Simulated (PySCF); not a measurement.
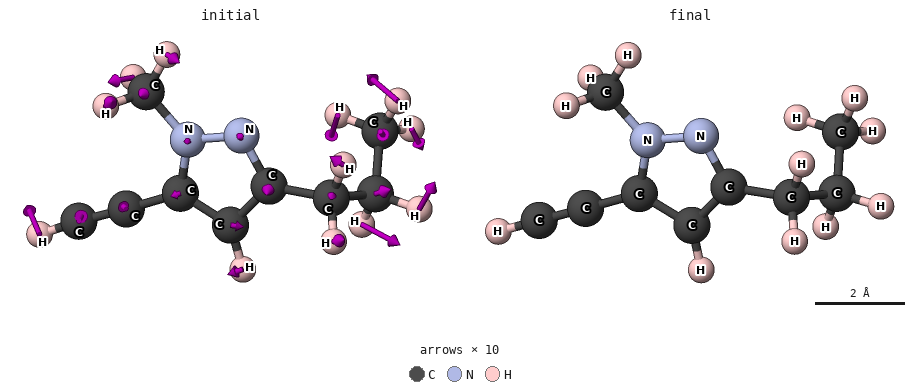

The structure of C$_{9}$H$_{12}$N$_{2}$ before (left) and after (right) a relaxation, at one scale. The purple arrows give the displacements, magnified 10 times.

A ball-and-stick model, seen at a tilt.

The start comes from GFN2-xTB. Its atoms were then displaced at random by about 0.01 Å.

The calculation used PBE0-D3(BJ)/def2-SVP geometry optimisation, gas phase (PySCF 2.14.0, density-fitted response routines). 

Question: What changed between the two?

Answer: The largest moves after the best rigid fit, 0.13 Å, are those of H atoms. Largest moves by element: H 0.13 Å, C 0.07 Å, N 0.02 Å. Near-neighbour distances that change, for instance: C–C 1.348 → 1.391 Å, C–H 1.063 → 1.101 Å, C–H 1.039 → 1.074 Å, C–C 1.427 → 1.411 Å. Bond angles that change, for instance: C–C–H 131.0° → 126.5°, C–C–H 124.4° → 128.6°, C–C–H 176.2° → 179.6°. After 7 geometry steps the energy has fallen by 17.2 kJ/mol. Cost: 3.6 min on 2 threads of Intel(R) Xeon(R) Platinum 8259CL CPU @ 2.50GHz, with other jobs on the host.
